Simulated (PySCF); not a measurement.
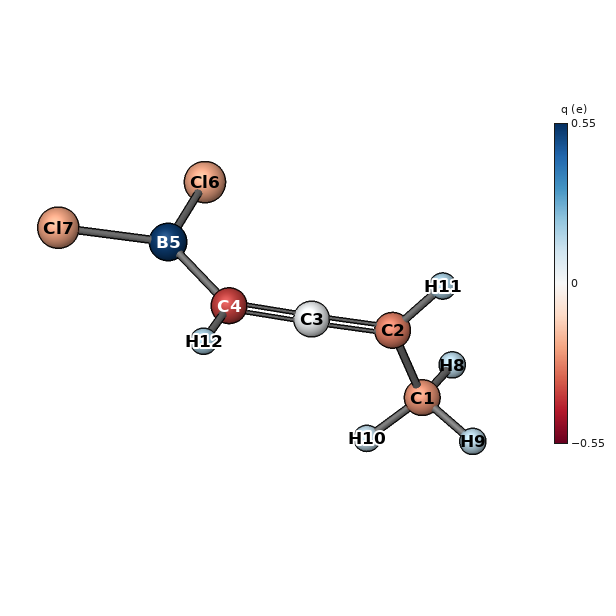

Atoms are coloured by their Mulliken charges. Computed geometry: PBE0-D3(BJ)/def2-SVP optimisation. No frequency run is at hand to confirm it as a minimum. Level of theory: PBE0/pcSseg-1 in tetrahydrofuran (IEF-PCM) (PySCF 2.14.0).

> Which atom carries the highest charge (most positive or least negative)?

B5 (0.53 e).

> And the lowest?

C4 (−0.38 e).

List the Mulliken charges.

```tsv
atom	value (e)
C1	−0.24
C2	−0.28
C3	0.02
C4	−0.38
B5	0.53
Cl6	−0.21
Cl7	−0.22
H8	0.15
H9	0.15
H10	0.13
H11	0.17
H12	0.18
```

Mulliken values depend strongly on the basis set and can even reverse the polarity of a bond.

The PBE0/pcSseg-1 NMR shielding run behind this (12 atoms in its input) took 13 s of wall time on one thread of Arm Neoverse V2, with a peak memory of 0.97 GiB. The host was shared with other jobs, which can slow a run.
